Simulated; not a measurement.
```xyz
8

H    -0.1059   -0.3093   -2.4561
S     0.2456   -2.0941   -0.6536
C     0.0587   -0.4818   -0.5988
Si    0.0022    0.4769    1.0428
O    -0.1124    0.2761   -1.6786
H    -1.4188    0.5270    1.4689
H     0.5103    1.8573    0.8409
H     0.8203   -0.2521    2.0347
```

The product side of a reaction path; geometry: PBE0-D4/def2-TZVP.

Computed with an electronic-structure code, RKS PBE0-D4/def2-TZVPP.

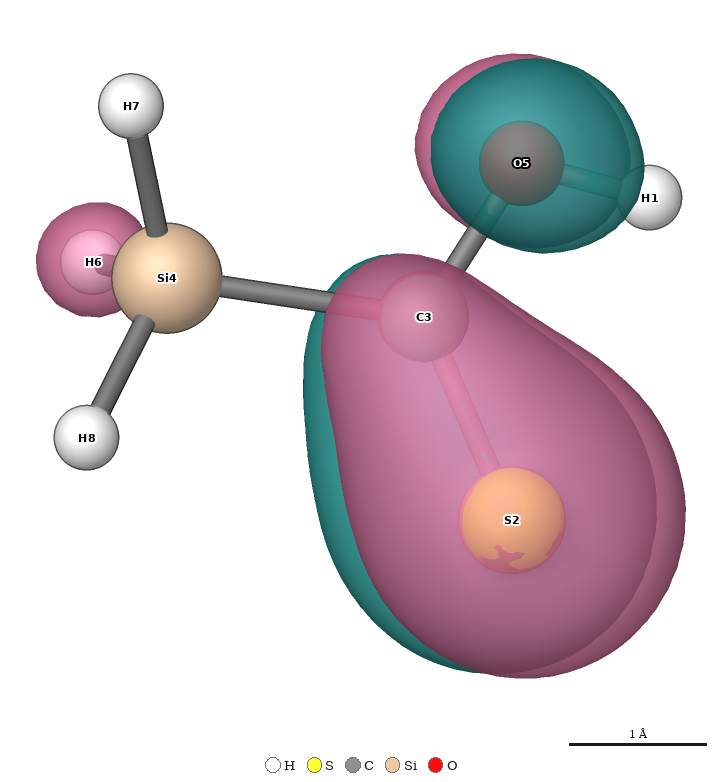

CH4OSSi. The HOMO−1 at ±0.1 Å⁻³ᐟ² (teal and pink are the two phases), seen across its widest extent.

### What is the character of this orbital?

It lies mainly on S2 (about 60 %), O5 (about 20 %) and C3 (about 15 %). Its energy is −8.02 eV.

Run time: the PBE0-D4/def2-TZVPP run behind this (8 atoms in its input) needed 1.9 s of wall time on 4 threads of Arm Neoverse V1. The host was shared with other jobs. The program was a development build.
